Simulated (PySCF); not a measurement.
## NMR shielding calculation of CH$_{11}$NSi$_{3}$

The run: NMR shielding calculation of CH$_{11}$NSi$_{3}$. Method and program: GIAO PBE0/pcSseg-1 NMR shielding, non-relativistic, gas phase (PySCF 2.14.0).

The geometry comes from this level: GFN2-xTB. Figures and captions count atoms from 1; the log counts them from 0 in places.

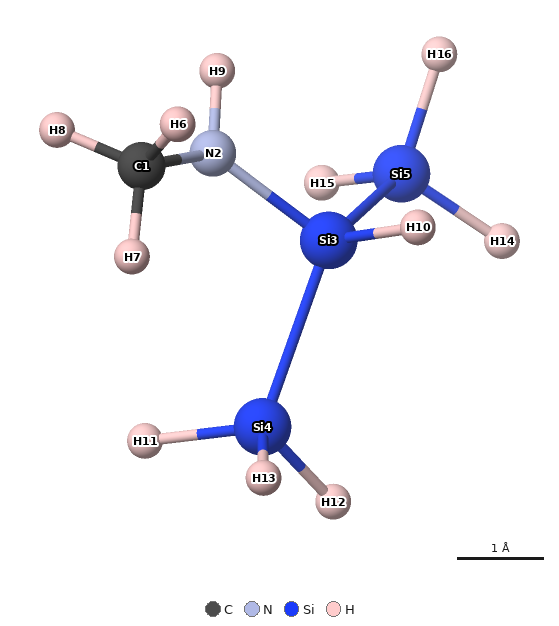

Fig. 1: The input geometry (ball-and-stick view, seen at a tilt; atoms are numbered from 1 in the order of the input).

Summary:

- outcome: converged
- total energy: −967.416628 hartree
- HOMO: −6.70 eV
- LUMO: −0.59 eV
- dipole moment: 1.48 D
- isotropic shielding, C: 150.2 ppm
- isotropic shielding, N: 260.5 ppm
- isotropic shielding, Si: 396.9 to 467.4 ppm
- isotropic shielding, H: 26.3 to 32.3 ppm
- hardware: 1 CPU thread, shared host
- wall time: 26 s
- peak memory: 0.74 GiB

Input:
```
{"job": {"kind": "nmr", "xc": "PBE0", "basis": "pcSseg-1"}, "charge": 0, "multiplicity": 1}
C     -0.884749     2.104893    -0.552578
N      0.245453     1.239387    -0.323471
Si     0.153102    -0.214766     0.610044
Si    -1.577267    -1.471193    -0.289595
Si     2.290779    -1.092134     0.548661
H     -1.058357     2.798589     0.278777
H     -1.777430     1.493734    -0.675062
H     -0.737075     2.690139    -1.462956
H      1.104297     1.768599    -0.294935
H     -0.198716     0.090567     2.029098
H     -1.724287    -1.331491    -1.742079
H     -1.364646    -2.899923    -0.036050
H     -2.904607    -1.160708     0.258934
H      2.331790    -2.328602     1.332431
H      2.750054    -1.443743    -0.797589
H      3.344059    -0.234402     1.104960
```

The first line tells a small driver script what to run in PySCF; the rest is the geometry in Å.

Launch command:
```bash
OMP_NUM_THREADS=1 python <driver script> task.json out
```

Log:
```
coarse grid: 13840 points
cycle   1  E = -967.3599705727  dE =  3.976e-02  |g| = 3.727e-01  |ddm| = 3.435e+00
cycle   2  E = -967.3319698214  dE =  2.800e-02  |g| = 5.175e-01  |ddm| = 1.010e+00
cycle   3  E = -967.3917990257  dE = -5.983e-02  |g| = 5.079e-02  |ddm| = 6.888e-01
cycle   4  E = -967.3923279689  dE = -5.289e-04  |g| = 1.540e-02  |ddm| = 6.652e-02
cycle   5  E = -967.3923802570  dE = -5.229e-05  |g| = 5.081e-03  |ddm| = 1.711e-02
cycle   6  E = -967.3923863781  dE = -6.121e-06  |g| = 3.814e-04  |ddm| = 4.636e-03
final grid: 117072 points
cycle   7  E = -967.4166184980  dE = -1.551e-05  |g| = 6.316e-03  |ddm| = 1.653e-02
cycle   8  E = -967.4166111372  dE =  7.361e-06  |g| = 8.427e-03  |ddm| = 1.547e-02
cycle   9  E = -967.4166275582  dE = -1.642e-05  |g| = 8.575e-04  |ddm| = 9.470e-03
cycle  10  E = -967.4166277026  dE = -1.444e-07  |g| = 1.783e-04  |ddm| = 8.259e-04
cycle  11  E = -967.4166277092  dE = -6.584e-09  |g| = 2.725e-05  |ddm| = 1.257e-04
cycle  12  E = -967.4166277094  dE = -1.630e-10  |g| = 8.148e-06  |ddm| = 4.867e-05
```

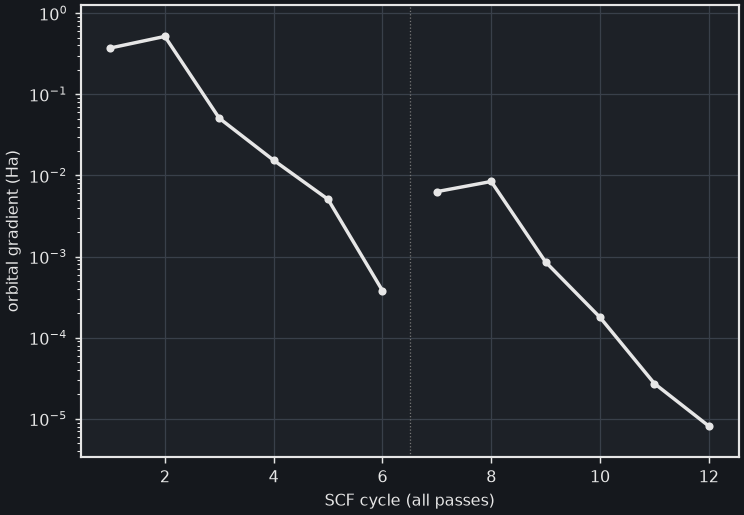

Fig. 2: Convergence of the self-consistent field: orbital gradient against the SCF cycle. The dotted line marks the change from a coarse to the final integration grid. The first 6 cycles use a coarse grid, the final grid takes over at cycle 7, and the field converges after 12 cycles in all.

```
converged SCF energy = -967.4166277094

GIAO shielding tensors (ppm)
atom      isotropic    diamagn.    paramagn.     s11        s22        s33       span
  0 C      150.209     243.414     -93.205    128.810    136.296    185.521     56.710
  1 N      260.460     323.720     -63.260    218.538    252.684    310.159     91.621
  2 Si     396.856     881.435    -484.580    333.806    366.417    490.344    156.538
  3 Si     467.401     880.826    -413.425    442.630    473.525    486.047     43.418
  4 Si     465.878     880.719    -414.841    446.672    464.465    486.496     39.824
  5 H       28.775      28.219       0.556     23.818     26.475     36.034     12.215
  6 H       29.420      30.073      -0.653     24.633     29.501     34.125      9.491
  7 H       28.673      28.162       0.511     23.611     26.234     36.174     12.563
  8 H       32.347      34.010      -1.662     21.212     32.672     43.158     21.946
  9 H       26.263      30.126      -3.864     23.125     24.222     31.442      8.316
 10 H       28.151      29.778      -1.627     24.969     26.029     33.454      8.485
 11 H       28.395      29.413      -1.017     24.817     26.477     33.892      9.075
 12 H       27.956      29.413      -1.456     24.584     25.818     33.467      8.883
 13 H       28.409      29.194      -0.785     24.958     26.135     34.133      9.174
 14 H       28.264      29.584      -1.320     24.981     26.214     33.597      8.616
 15 H       28.195      29.426      -1.231     24.753     26.048     33.784      9.031
```

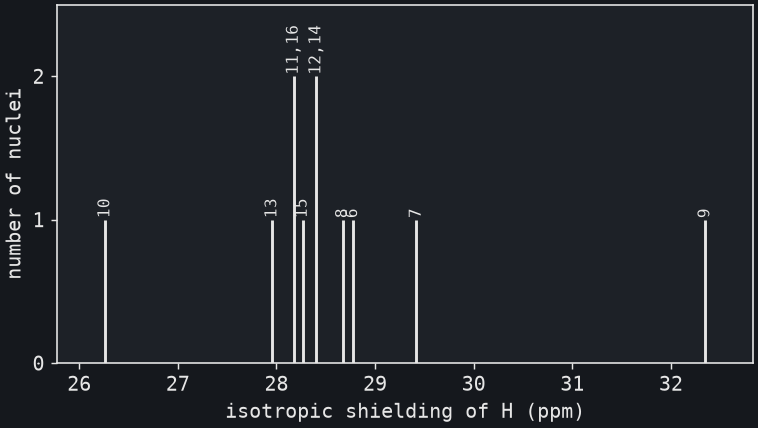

Fig. 3: Isotropic shieldings of the hydrogen nuclei in this fixed geometry, labelled by atom number; shielding grows to the right, so chemical shift grows to the left. The least shielded is H10 (26.3 ppm), the most shielded H9 (32.3 ppm).

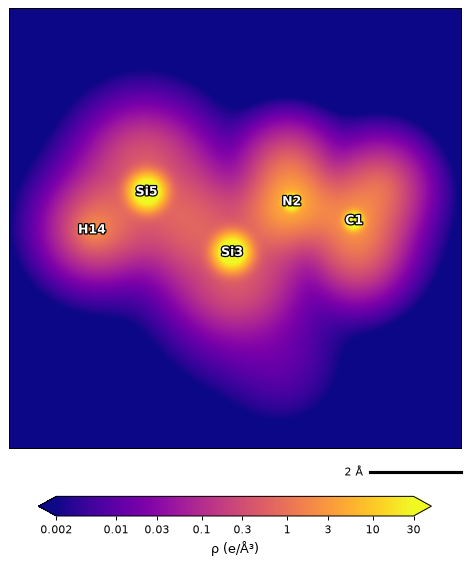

Fig. 4: Electron density on the plane of atoms N2, Si3 and Si5. The section cuts through C, N, Si and H sites. Si–H (1.46 Å): ρ is about 0.79 e/Å³ halfway.

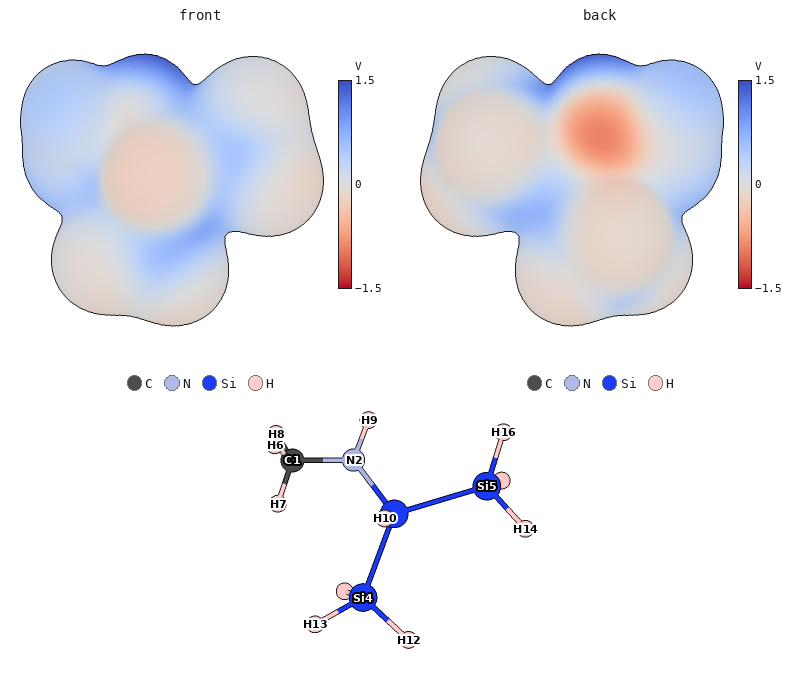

Fig. 5: The molecular electrostatic potential painted on the density surface at 0.001 e/bohr³, seen face on and from behind; red is negative and blue positive. The bare structure is drawn below in the same view.

Hardware used: one thread of Arm Neoverse V1. The machine was shared with other jobs.
